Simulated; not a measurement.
**WO: a scan of the volume**

This session on WO sets out to follow the energy without spin against volume.

Program: an electronic-structure code. Level of theory: DFT PBE+U, scalar-relativistic, plane waves, PAW. These are calculated values, not measurements.

16 further runs of the same task are left out: 16 that didn't finish. Runs told in other sessions of the task aren't counted.

### Step 1. The structure to begin with

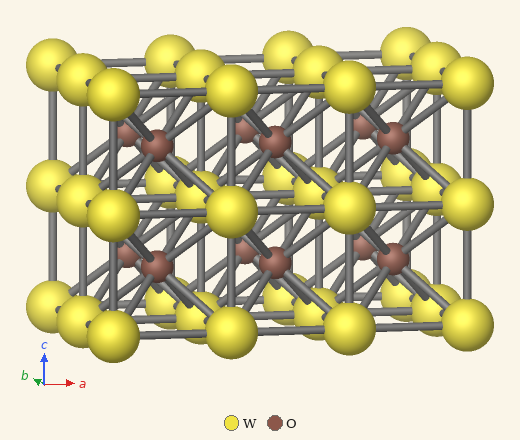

The starting structure, seen slightly off an axis (tungsten yellow, oxygen brown). 3×2×2 cells are drawn. Atoms on the faces are drawn again on the opposite ones.

Structure file:

```cif
data_structure
_symmetry_space_group_name_H-M 'P 1'
_symmetry_Int_Tables_number 1
_cell_length_a 2.9279
_cell_length_b 2.9279
_cell_length_c 2.9279
_cell_angle_alpha 90.000
_cell_angle_beta 90.000
_cell_angle_gamma 90.000
_cell_volume 25.10
loop_
_atom_site_label
_atom_site_type_symbol
_atom_site_fract_x
_atom_site_fract_y
_atom_site_fract_z
_atom_site_occupancy
W1 W 0.00000 0.00000 0.00000 1
O1 O 0.50000 0.50000 0.50000 1
```

This cell was relaxed beforehand with the same method: volume 12.55 Å³/atom, gap on the mesh none (metal).

This is a hypothetical structure, made by putting the elements on a prototype's sites.

### Step 2. V/V0 = 0.8, start: no spin polarisation

input.yaml reads:

```yaml
crystal:
  lattice:
    - [2.7180204687, 0.0, 0.0]
    - [0.0, 2.7180204687, 0.0]
    - [0.0, 0.0, 2.7180204687]
  atoms:
    - { symbol: W, position: [0.0, 0.0, 0.0] }
    - { symbol: O, position: [0.5, 0.5, 0.5] }
basis:
  ecutwfc: 420
kpoints:
  mp_grid: { grid: [14, 14, 14] }
hamiltonian:
  xc: pbe
  hubbard: { sites: [{ species: W, l: d, u_eff: 6.2 }] }
scf:
  occupations: { method: gaussian, width: 0.1 }
output:
  forces: true
  stress: true
  eigenvalues: true
```

Started as:

```
> dft run input.yaml --threads 1 --pin off --max-ram 2560MiB --backend cpu --events-out ev --progress --plain --runs-dir out
```

Output, cut to the lines that bear on the results:

```text
Warning: RAYON_NUM_THREADS=1 ignored (pool sized by the plan → 1); use --threads N
W: projections on atomic orbitals take those of the free atom [Kr 4d10 4f14] 5s2 5p6 5d4 6s2, of charge +0.00 (hamiltonian.pseudopotentials.projection_atoms); the dataset's partial waves leave at most 6.5e-5 of an orbital's norm unspanned inside its sphere
O: projections on atomic orbitals take those of the free atom [He] 2s2 2p4, of charge +0.00 (hamiltonian.pseudopotentials.projection_atoms); the dataset's partial waves leave at most 1.9e-8 of an orbital's norm unspanned inside its sphere
[...]
Pseudopotentials: kind: paw
Pseudopotential: W, paw, valence charge 14, recommended cutoff 420 eV (normal), W.paw
Pseudopotential: O, paw, valence charge 6, recommended cutoff 420 eV (normal), O.paw
Functional definition: PBE
[...]
Crystal: 2 atoms, lattice volume = 20.080 Å³
Basis set: ecut = 420 eV, 389 PW (Γ), exchange–correlation on 40×40×40 points (8 copies of the dense FFT grid, shifted against one another)
Bands: 14, of which v1, the nominal top of the filled ones, is band 10 counted from 1 (9 counted from 0)
Symmetry: 48 space group operations
Space group: Pm-3m (ITA 221), of the structure as read, at distance tolerance 2.7e-5 Å
k-points: 120 of 2744
[...]
SCF iter   1: F=—  HF=-10940.865399 eV  |F-HF|=—  |Δ(HF+E_count)|=         —  Δρ=6.69e-2  dr2=6.19e-1  ethr=3.09e-3  ⟨swp⟩=1.0  Hψ=10712  notcnv=0
[...]
SCF iter   8: F=-10942.398729 eV  HF=-10942.398729 eV  |F-HF|=6.70e-8  |Δ(HF+E_count)|=   7.80e-8  Δρ=2.11e-5  dr2=2.54e-8  ethr=3.85e-10  ⟨swp⟩=4.4  Hψ=5292  notcnv=0
[...]
SCF converged after 8 iterations
Free energy (F): -10942.398729 eV
[...]
E sigma→0 (E₀):  -10942.396118 eV
Entropy (-TS):   -0.005223 eV (-2.611 meV/atom)
Fermi energy:    23.716459 eV
[...]
--- Forces (eV/Å), atoms counted from 1 ---
  atom   1  W     -0.00000000     0.00000000     0.00000000
  atom   2  O      0.00000000    -0.00000000     0.00000000
[...]
--- Stress (GPa, compression-positive) ---
       54.761167      -0.000000       0.000000
        0.000000      54.761167       0.000000
       -0.000000      -0.000000      54.761167
  P = ⅓ Tr σ = 54.7612 GPa (547.612 kbar)
--- Band table (eV; the first three rows and the last of 120) ---
  k-point 0: bands = ["-52.0158", "-15.9110", "-15.9110", "-15.9110", "0.3792", "15.1806", "15.1806", "17.6762", "17.6762", "17.6762", "21.3363", "27.3520", "27.3520", "27.3520"]
[...]
Occupation matrices written to <dir>
```

Wall time 3 s (1 thread of Intel Xeon 6975P-C (Granite Rapids), shared host); peak memory 0.38 GiB.

This run gives -5471.1981 eV/atom at zero smearing, pressure 54.76 GPa and no gap on the mesh. The log warns that the count of filled bands differs between k-points.

### Step 3. V/V0 = 0.86, start: no spin polarisation

Changes to input.yaml since step 2:

```diff
@@ -2,5 +2,5 @@
   lattice:
-    - [2.7180204687, 0.0, 0.0]
-    - [0.0, 2.7180204687, 0.0]
-    - [0.0, 0.0, 2.7180204687]
+    - [2.7843396443, 0.0, 0.0]
+    - [0.0, 2.7843396443, 0.0]
+    - [0.0, 0.0, 2.7843396443]
   atoms:
@@ -21 +21,5 @@
   eigenvalues: true
+  write_density: true
+  write_potential: true
+  elf: true
+  volumetric_format: npy
```

Started as:

```
> dft run input.yaml --threads 1 --pin off --max-ram 2560MiB --backend cpu --events-out ev --progress --plain --runs-dir out
```

Output, cut to the lines that bear on the results:

```text
Warning: RAYON_NUM_THREADS=1 ignored (pool sized by the plan → 1); use --threads N
W: projections on atomic orbitals take those of the free atom [Kr 4d10 4f14] 5s2 5p6 5d4 6s2, of charge +0.00 (hamiltonian.pseudopotentials.projection_atoms); the dataset's partial waves leave at most 6.5e-5 of an orbital's norm unspanned inside its sphere
O: projections on atomic orbitals take those of the free atom [He] 2s2 2p4, of charge +0.00 (hamiltonian.pseudopotentials.projection_atoms); the dataset's partial waves leave at most 1.9e-8 of an orbital's norm unspanned inside its sphere
[...]
[... 4 set-up lines as earlier in the session ...]
[...]
Crystal: 2 atoms, lattice volume = 21.586 Å³
[...]
SCF iter  10: F=-10942.801132 eV  HF=-10942.801132 eV  |F-HF|=8.39e-10  |Δ(HF+E_count)|=   1.40e-7  Δρ=1.96e-6  dr2=3.81e-10  ethr=2.14e-10  ⟨swp⟩=7.7  Hψ=8830  notcnv=0
[...]
SCF converged after 10 iterations
Free energy (F): -10942.801132 eV
[...]
E sigma→0 (E₀):  -10942.799460 eV
Entropy (-TS):   -0.003343 eV (-1.672 meV/atom)
Fermi energy:    21.783506 eV
[...]
--- Forces (eV/Å), atoms counted from 1 ---
  atom   1  W     -0.00000000     0.00000000    -0.00000000
  atom   2  O      0.00000000     0.00000000     0.00000000
[...]
--- Stress (GPa, compression-positive) ---
       32.137075       0.000000       0.000000
        0.000000      32.137075       0.000000
        0.000000      -0.000000      32.137075
  P = ⅓ Tr σ = 32.1371 GPa (321.371 kbar)
--- Band table (eV; the first three rows and the last of 120) ---
  k-point 0: bands = ["-53.9660", "-17.9003", "-17.9003", "-17.9003", "-0.6422", "13.6856", "13.6856", "16.2921", "16.2921", "16.2921", "19.0206", "25.3523", "25.3523", "25.3523"]
[...]
Occupation matrices written to <dir>
```

Run time: 3.3 s. Hardware: 1 thread of Intel Xeon 6975P-C (Granite Rapids), shared host; peak memory 0.39 GiB.

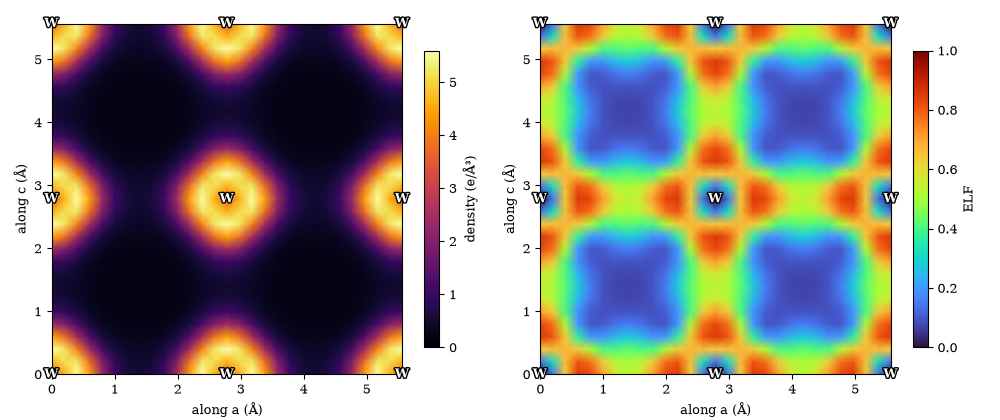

Density (left) and ELF (right) in a lattice plane of the grid's cell (edges 2.78 and 2.78 Å, at 0.000 of the third edge), which holds W. Only atoms in the plane are labelled. Both are smooth fields of the valence electrons: close to the nuclei they are not physical.

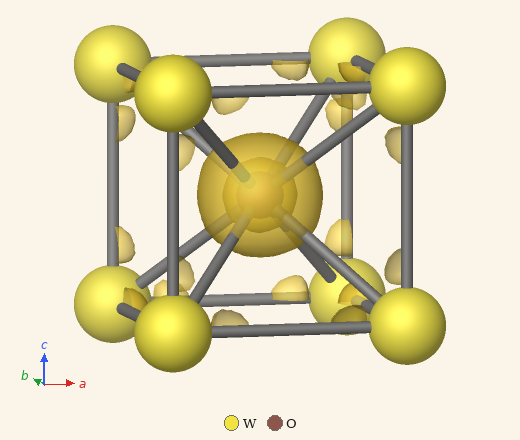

Surface of ELF = 0.76, drawn in one cell.

Outside the cores ELF peaks at 0.82 in the shell around O, 0.6 Å from O.

Read-out: -5471.3997 eV/atom at zero smearing, pressure 32.14 GPa and no gap on the mesh. The log warns that the count of filled bands differs between k-points.

### Step 4. V/V0 = 0.92, start: no spin polarisation

Changes to input.yaml since step 3:

```diff
@@ -2,5 +2,5 @@
   lattice:
-    - [2.7843396443, 0.0, 0.0]
-    - [0.0, 2.7843396443, 0.0]
-    - [0.0, 0.0, 2.7843396443]
+    - [2.8476416504, 0.0, 0.0]
+    - [0.0, 2.8476416504, 0.0]
+    - [0.0, 0.0, 2.8476416504]
   atoms:
@@ -21,5 +21 @@
   eigenvalues: true
-  write_density: true
-  write_potential: true
-  elf: true
-  volumetric_format: npy
```

Started as:

```
> dft run input.yaml --threads 1 --pin off --max-ram 2560MiB --backend cpu --events-out ev --progress --plain --runs-dir out
```

Output, cut to the lines that bear on the results:

```text
Warning: RAYON_NUM_THREADS=1 ignored (pool sized by the plan → 1); use --threads N
W: projections on atomic orbitals take those of the free atom [Kr 4d10 4f14] 5s2 5p6 5d4 6s2, of charge +0.00 (hamiltonian.pseudopotentials.projection_atoms); the dataset's partial waves leave at most 6.5e-5 of an orbital's norm unspanned inside its sphere
O: projections on atomic orbitals take those of the free atom [He] 2s2 2p4, of charge +0.00 (hamiltonian.pseudopotentials.projection_atoms); the dataset's partial waves leave at most 1.9e-8 of an orbital's norm unspanned inside its sphere
[...]
[... 4 set-up lines as earlier in the session ...]
[...]
Crystal: 2 atoms, lattice volume = 23.092 Å³
[...]
SCF iter  10: F=-10943.014806 eV  HF=-10943.014806 eV  |F-HF|=6.67e-8  |Δ(HF+E_count)|=   2.74e-6  Δρ=1.57e-5  dr2=2.40e-8  ethr=5.00e-10  ⟨swp⟩=3.6  Hψ=6241  notcnv=0
[...]
SCF converged after 10 iterations
Free energy (F): -10943.014806 eV
[...]
E sigma→0 (E₀):  -10943.013223 eV
Entropy (-TS):   -0.003167 eV (-1.583 meV/atom)
Fermi energy:    20.005876 eV
[...]
--- Forces (eV/Å), atoms counted from 1 ---
  atom   1  W     -0.00000000     0.00000000    -0.00000000
  atom   2  O      0.00000000    -0.00000000    -0.00000000
[...]
--- Stress (GPa, compression-positive) ---
       14.508886       0.000000       0.000000
        0.000000      14.508886       0.000000
        0.000000       0.000000      14.508886
  P = ⅓ Tr σ = 14.5089 GPa (145.089 kbar)
--- Band table (eV; the first three rows and the last of 120) ---
  k-point 0: bands = ["-55.6680", "-19.6319", "-19.6319", "-19.6319", "-1.5542", "12.3828", "12.3828", "15.0674", "15.0674", "15.0674", "17.0317", "23.5829", "23.5829", "23.5829"]
[...]
Occupation matrices written to <dir>
```

It took 2.9 s on 1 thread of Intel Xeon 6975P-C (Granite Rapids), shared host; peak memory 0.38 GiB.

Read-out: -5471.5066 eV/atom at zero smearing, pressure 14.51 GPa and no gap on the mesh. The log warns that the count of filled bands differs between k-points.

### Step 5. V/V0 = 0.96, start: no spin polarisation

Changes to input.yaml since step 4:

```diff
@@ -2,5 +2,5 @@
   lattice:
-    - [2.8476416504, 0.0, 0.0]
-    - [0.0, 2.8476416504, 0.0]
-    - [0.0, 0.0, 2.8476416504]
+    - [2.8883277423, 0.0, 0.0]
+    - [0.0, 2.8883277423, 0.0]
+    - [0.0, 0.0, 2.8883277423]
   atoms:
```

Started as:

```
> dft run input.yaml --threads 1 --pin off --max-ram 2560MiB --backend cpu --events-out ev --progress --plain --runs-dir out
```

Output, cut to the lines that bear on the results:

```text
Warning: RAYON_NUM_THREADS=1 ignored (pool sized by the plan → 1); use --threads N
W: projections on atomic orbitals take those of the free atom [Kr 4d10 4f14] 5s2 5p6 5d4 6s2, of charge +0.00 (hamiltonian.pseudopotentials.projection_atoms); the dataset's partial waves leave at most 6.5e-5 of an orbital's norm unspanned inside its sphere
O: projections on atomic orbitals take those of the free atom [He] 2s2 2p4, of charge +0.00 (hamiltonian.pseudopotentials.projection_atoms); the dataset's partial waves leave at most 1.9e-8 of an orbital's norm unspanned inside its sphere
[...]
[... 4 set-up lines as earlier in the session ...]
[...]
Crystal: 2 atoms, lattice volume = 24.096 Å³
[...]
SCF iter  10: F=-10943.078840 eV  HF=-10943.078840 eV  |F-HF|=4.57e-8  |Δ(HF+E_count)|=   6.09e-7  Δρ=1.45e-5  dr2=5.57e-8  ethr=5.00e-10  ⟨swp⟩=3.0  Hψ=6585  notcnv=0
[...]
SCF converged after 10 iterations
Free energy (F): -10943.078840 eV
[...]
E sigma→0 (E₀):  -10943.076766 eV
Entropy (-TS):   -0.004147 eV (-2.074 meV/atom)
Fermi energy:    18.942898 eV
[...]
--- Forces (eV/Å), atoms counted from 1 ---
  atom   1  W     -0.00000000     0.00000000     0.00000000
  atom   2  O      0.00000000     0.00000000     0.00000000
[...]
--- Stress (GPa, compression-positive) ---
        6.641877      -0.000000       0.000000
        0.000000       6.641877       0.000000
        0.000000       0.000000       6.641877
  P = ⅓ Tr σ = 6.6419 GPa (66.419 kbar)
--- Band table (eV; the first three rows and the last of 120) ---
  k-point 0: bands = ["-56.6648", "-20.6472", "-20.6472", "-20.6472", "-2.1102", "11.5657", "11.5657", "14.3275", "14.3275", "14.3275", "15.8636", "22.5620", "22.5620", "22.5620"]
[...]
Occupation matrices written to <dir>
```

Run time: 2.9 s. Hardware: 1 thread of Intel Xeon 6975P-C (Granite Rapids), shared host; peak memory 0.38 GiB.

Read-out: -5471.5384 eV/atom at zero smearing, pressure 6.64 GPa and no gap on the mesh. The log warns that the count of filled bands differs between k-points.

### Step 6. V/V0 = 1, start: no spin polarisation

Changes to input.yaml since step 5:

```diff
@@ -2,5 +2,5 @@
   lattice:
-    - [2.8883277423, 0.0, 0.0]
-    - [0.0, 2.8883277423, 0.0]
-    - [0.0, 0.0, 2.8883277423]
+    - [2.927898793, 0.0, 0.0]
+    - [0.0, 2.927898793, 0.0]
+    - [0.0, 0.0, 2.927898793]
   atoms:
@@ -21 +21,5 @@
   eigenvalues: true
+  write_density: true
+  write_potential: true
+  elf: true
+  volumetric_format: npy
```

Started as:

```
> dft run input.yaml --threads 1 --pin off --max-ram 2560MiB --backend cpu --events-out ev --progress --plain --runs-dir out
```

Output, cut to the lines that bear on the results:

```text
Warning: RAYON_NUM_THREADS=1 ignored (pool sized by the plan → 1); use --threads N
W: projections on atomic orbitals take those of the free atom [Kr 4d10 4f14] 5s2 5p6 5d4 6s2, of charge +0.00 (hamiltonian.pseudopotentials.projection_atoms); the dataset's partial waves leave at most 6.5e-5 of an orbital's norm unspanned inside its sphere
O: projections on atomic orbitals take those of the free atom [He] 2s2 2p4, of charge +0.00 (hamiltonian.pseudopotentials.projection_atoms); the dataset's partial waves leave at most 1.9e-8 of an orbital's norm unspanned inside its sphere
[...]
[... 4 set-up lines as earlier in the session ...]
[...]
Crystal: 2 atoms, lattice volume = 25.100 Å³
[...]
SCF iter  10: F=-10943.099777 eV  HF=-10943.099777 eV  |F-HF|=2.20e-10  |Δ(HF+E_count)|=   6.99e-7  Δρ=2.20e-6  dr2=7.07e-10  ethr=5.00e-10  ⟨swp⟩=9.4  Hψ=11328  notcnv=0
[...]
SCF converged after 10 iterations
Free energy (F): -10943.099777 eV
[...]
E sigma→0 (E₀):  -10943.098551 eV
Entropy (-TS):   -0.002452 eV (-1.226 meV/atom)
Fermi energy:    17.896511 eV
[...]
--- Forces (eV/Å), atoms counted from 1 ---
  atom   1  W      0.00000000     0.00000000     0.00000000
  atom   2  O      0.00000000     0.00000000     0.00000000
[...]
--- Stress (GPa, compression-positive) ---
       -0.024637       0.000000       0.000000
       -0.000000      -0.024637      -0.000000
        0.000000       0.000000      -0.024637
  P = ⅓ Tr σ = -0.0246 GPa (-0.246 kbar)
--- Band table (eV; the first three rows and the last of 120) ---
  k-point 0: bands = ["-57.5833", "-21.5817", "-21.5817", "-21.5817", "-2.6352", "10.8169", "10.8169", "13.6359", "13.6359", "13.6359", "14.7967", "21.6100", "21.6100", "21.6100"]
[...]
Occupation matrices written to <dir>
```

It took 3.3 s on 1 thread of Intel Xeon 6975P-C (Granite Rapids), shared host; peak memory 0.4 GiB.

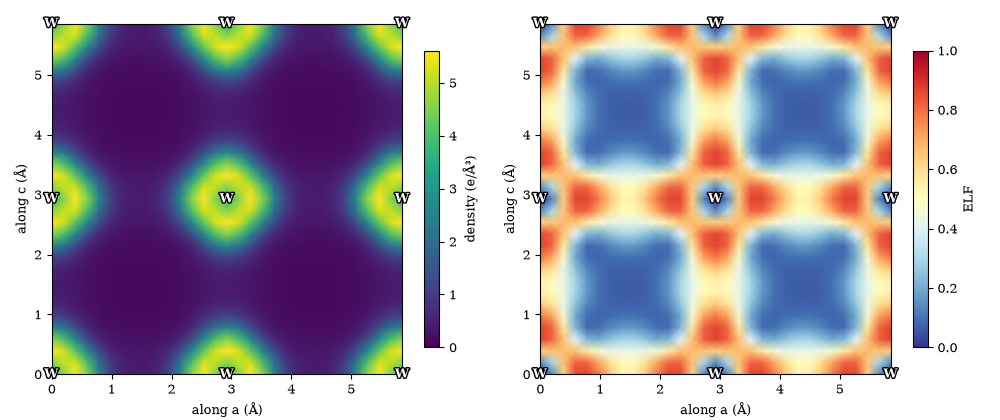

Density (left) and ELF (right) in a lattice plane of the grid's cell (edges 2.93 and 2.93 Å, at 0.000 of the third edge), which holds W. Only atoms in the plane are labelled. Both are smooth fields of the valence electrons: close to the nuclei they are not physical.

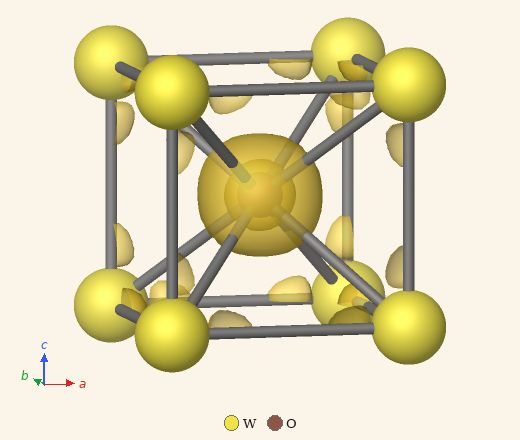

Surface of ELF = 0.76, drawn in one cell.

Outside the cores ELF peaks at 0.82 in the shell around O, 0.6 Å from O.

Result: -5471.5493 eV/atom at zero smearing, pressure -0.02 GPa and no gap on the mesh. The log warns that the count of filled bands differs between k-points.

### Step 7. V/V0 = 1.04, start: no spin polarisation

Changes to input.yaml since step 6:

```diff
@@ -2,5 +2,5 @@
   lattice:
-    - [2.927898793, 0.0, 0.0]
-    - [0.0, 2.927898793, 0.0]
-    - [0.0, 0.0, 2.927898793]
+    - [2.9664281956, 0.0, 0.0]
+    - [0.0, 2.9664281956, 0.0]
+    - [0.0, 0.0, 2.9664281956]
   atoms:
```

Started as:

```
> dft run input.yaml --threads 1 --pin off --max-ram 2560MiB --backend cpu --events-out ev --progress --plain --runs-dir out
```

Output, cut to the lines that bear on the results:

```text
Warning: RAYON_NUM_THREADS=1 ignored (pool sized by the plan → 1); use --threads N
W: projections on atomic orbitals take those of the free atom [Kr 4d10 4f14] 5s2 5p6 5d4 6s2, of charge +0.00 (hamiltonian.pseudopotentials.projection_atoms); the dataset's partial waves leave at most 6.5e-5 of an orbital's norm unspanned inside its sphere
O: projections on atomic orbitals take those of the free atom [He] 2s2 2p4, of charge +0.00 (hamiltonian.pseudopotentials.projection_atoms); the dataset's partial waves leave at most 1.9e-8 of an orbital's norm unspanned inside its sphere
[...]
[... 4 set-up lines as earlier in the session ...]
[...]
Crystal: 2 atoms, lattice volume = 26.104 Å³
[...]
SCF iter  10: F=-10943.080383 eV  HF=-10943.080383 eV  |F-HF|=6.23e-8  |Δ(HF+E_count)|=   6.10e-8  Δρ=1.51e-5  dr2=2.38e-8  ethr=5.00e-10  ⟨swp⟩=9.2  Hψ=10714  notcnv=0
[...]
SCF converged after 10 iterations
Free energy (F): -10943.080383 eV
[...]
E sigma→0 (E₀):  -10943.079377 eV
Entropy (-TS):   -0.002011 eV (-1.006 meV/atom)
Fermi energy:    16.913236 eV
[...]
--- Forces (eV/Å), atoms counted from 1 ---
  atom   1  W     -0.00000000    -0.00000000    -0.00000000
  atom   2  O      0.00000000    -0.00000000     0.00000000
[...]
--- Stress (GPa, compression-positive) ---
       -6.048345       0.000000       0.000000
        0.000000      -6.048345       0.000000
        0.000000       0.000000      -6.048345
  P = ⅓ Tr σ = -6.0483 GPa (-60.483 kbar)
--- Band table (eV; the first three rows and the last of 120) ---
  k-point 0: bands = ["-58.4521", "-22.4622", "-22.4622", "-22.4622", "-3.1261", "10.1400", "10.1400", "12.9935", "12.9935", "12.9935", "13.8169", "20.6975", "20.6975", "20.6975"]
[...]
Occupation matrices written to <dir>
```

Wall time 3.3 s (1 thread of Intel Xeon 6975P-C (Granite Rapids), shared host); peak memory 0.4 GiB.

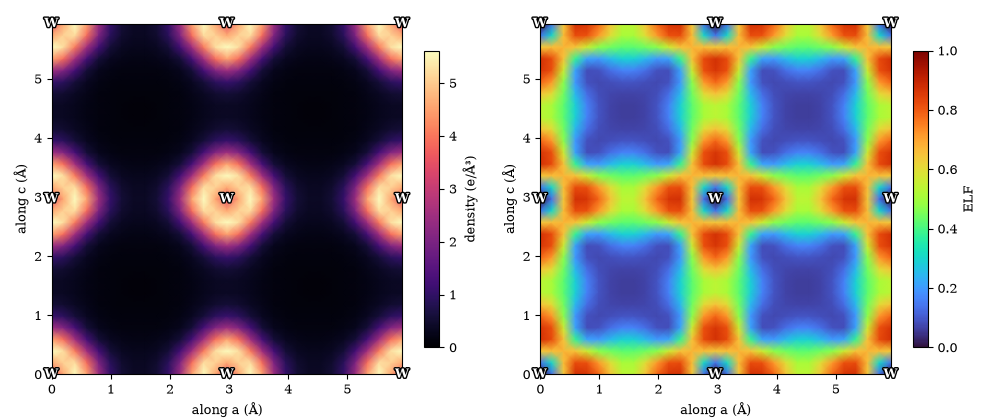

Density (left) and ELF (right) in a lattice plane of the grid's cell (edges 2.97 and 2.97 Å, at 0.000 of the third edge), which holds W. Only atoms in the plane are labelled. Both are smooth fields of the valence electrons: close to the nuclei they are not physical.

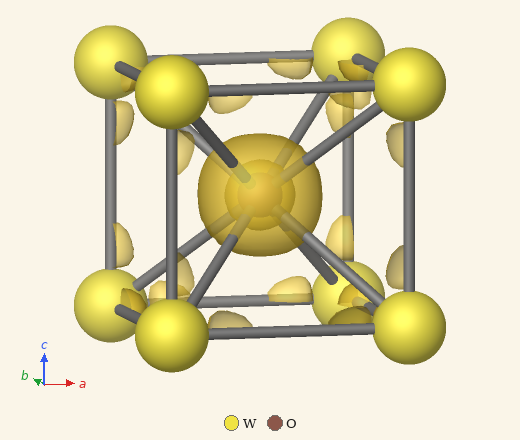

Surface of ELF = 0.76, drawn in one cell.

Outside the cores ELF peaks at 0.82 in the shell around O, 0.6 Å from O.

Read-out: -5471.5397 eV/atom at zero smearing, pressure -6.05 GPa and no gap on the mesh. The log warns that the count of filled bands differs between k-points.

[end of part 1 of 2]
